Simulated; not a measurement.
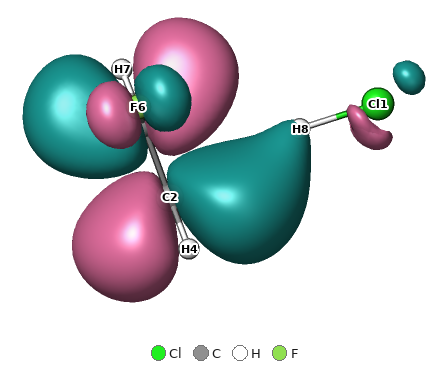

The picture shows: HCl···C₂H₃F. The LUMO at ±0.1 Å⁻³ᐟ² (teal and pink are the two phases), seen at a tilt.

The product side of a reaction path; geometry: PBE0-D4/def2-TZVP.

The calculation used an electronic-structure code, RKS PBE0-D4/def2-TZVPP.

Input

```
crystal:
  periodic: [false, false, false]
  atoms:
    - {symbol: Cl, position_ang: [-1.473879, -2.047826, 1.368956]}
    - {symbol: C, position_ang: [-0.031593, 0.329747, -0.869489]}
    - {symbol: H, position_ang: [0.223873, -0.479826, -1.539370]}
    - {symbol: H, position_ang: [-0.950200, 0.879568, -1.030918]}
    - {symbol: C, position_ang: [0.801954, 0.647791, 0.104131]}
    - {symbol: F, position_ang: [0.557163, 1.643842, 0.951567]}
    - {symbol: H, position_ang: [1.742411, 0.150350, 0.316246]}
    - {symbol: H, position_ang: [-0.869729, -1.123744, 0.698877]}
basis:
  gaussian: {orbitals: def2-TZVPP}
hamiltonian: {xc: pbe0, dispersion: d4}
output: {orbitals: {seedname: orbitals}}
```

Run with:

```sh
dft run in.yaml --threads 2 --pin off --events-out ev --progress --plain --max-ram 4352MiB
```

Q: What is the character of this orbital?

A: By Hirshfeld shares it lies mainly on C5 (about 40 %), C2 (about 30 %) and F6 (about 5 %); π-antibonding (π*) across C5–C2. Its energy is −0.44 eV.

The PBE0-D4/def2-TZVPP run behind this (8 atoms in its input) took 2.4 s on 2 threads of Arm Neoverse V2. The host was shared with other jobs. The program was a development build.
